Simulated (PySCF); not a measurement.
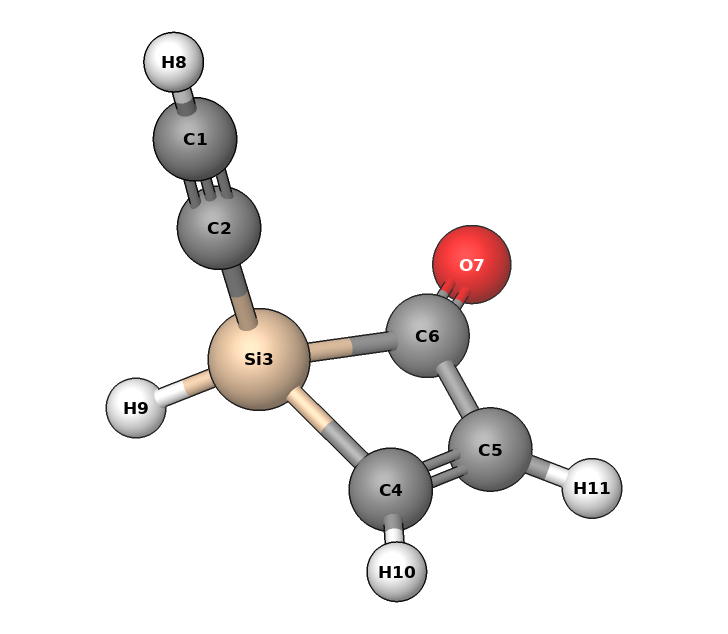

The computed structure is the end point of a GFN2-xTB optimisation. No frequency run is at hand to confirm it as a minimum. Level of theory: delta-SCF UKS SCAN, pcX-2 on the ionised atom, pcseg-1 elsewhere, spin-free X2C (PySCF 2.14.0).

Give the core-electron binding energies (to vacuum; p and d levels without spin–orbit splitting) of C1 1s, C2 1s, Si3 1s, Si3 2p, C4 1s, C5 1s, C6 1s, O7 1s.

```json
{"atom": "C1", "level": "1s", "binding energy (eV)": "290.5"}
{"atom": "C2", "level": "1s", "binding energy (eV)": "290.4"}
{"atom": "Si3", "level": "1s", "binding energy (eV)": "1847.1"}
{"atom": "Si3", "level": "2p", "binding energy (eV)": "107.4"}
{"atom": "C4", "level": "1s", "binding energy (eV)": "290.7"}
{"atom": "C5", "level": "1s", "binding energy (eV)": "291.0"}
{"atom": "C6", "level": "1s", "binding energy (eV)": "292.7"}
{"atom": "O7", "level": "1s", "binding energy (eV)": "537.4"}
```

The geometry is semi-empirical. Around Si such bond lengths and angles can be off by a tenth of an ångström or more and by several degrees, and values that hang on the shape move with them.

Cost: the PySCF run behind this (11 atoms in its input) took 3.1 min of wall time on one thread of Arm Neoverse N1, with a peak memory of 0.66 GiB. The host was shared, so the time is rough.
